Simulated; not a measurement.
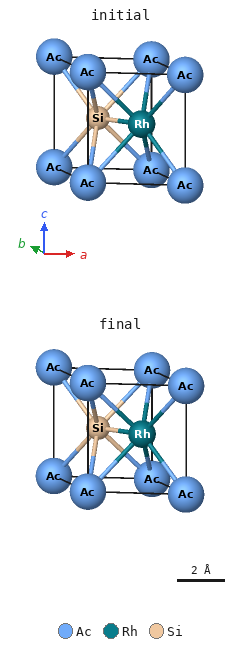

The structure of a crystal of AcSiRh (built on the BaPtSb type) (coarse preliminary run) before (top) and after (bottom) a relaxation, at one scale.

Style: ball-and-stick. Shown: the cell of the calculation, from a free direction.

Case: volume 24.629 Å^3/atom.

Theory: DFT PBEsol, scalar-relativistic, plane waves, PAW.

The input:
```yaml
crystal:
  lattice:
    - [4.2197643866, 0.0, 0.0]
    - [-2.1098821933, 3.6544231567, 0.0]
    - [0.0, 0.0, 4.7913352722]
  atoms:
    - { symbol: Ac, position: [0.0, 0.0, 0.0] }
    - { symbol: Rh, position: [0.6666666667, 0.3333333333, 0.5] }
    - { symbol: Si, position: [0.3333333333, 0.6666666667, 0.5] }
basis:
  ecutwfc: 600
  ecutrho_ratio: 5
kpoints:
  mp_grid: { grid: [6, 6, 4] }
hamiltonian:
  xc: pbesol
scf:
  occupations: { method: gaussian, width: 0.05 }
output:
  forces: true
  stress: true
  eigenvalues: true
relax:
  f_tol: 0.04
  max_steps: 40
  cell: { stress_tol: 0.4, fix: [volume] }
```

Launched with:
```bash
dft run input.yaml --threads 4 --pin off --max-ram 4096MiB --backend cpu --events-out ev --progress --plain --runs-dir out
```

**What changed between the two?**

After 2 accepted moves (4 points after the start) the energy has fallen by 6.6 meV per cell of the calculation. All forces vanish by symmetry, so only the cell relaxes. Pressure: −6.83 GPa at the start and −7.15 GPa at the end. The line search rejected the trial step at point 2 of the run. At 1 point the geometry stayed and the basis and grid were re-selected for the new cell (energy shift of less than 0.05 meV per cell of the calculation at most each time). The atoms keep their places relative to the cell (all moves are under 0.005 Å). The drawn cell changes at constant volume: a = b 4.220 → 4.258 Å (+0.9 %), c 4.791 → 4.706 Å (−1.8 %). Some distances before and after: Rh2–Si3 2.436 → 2.458 Å, Ac1–Si3 3.417 → 3.403 Å, Ac1–Rh2 3.417 → 3.403 Å. The space group stays P-6m2 (No. 187). Cost: 12 s on 4 threads of Arm Neoverse V1, with other jobs on the host, peak memory 0.56 GiB.
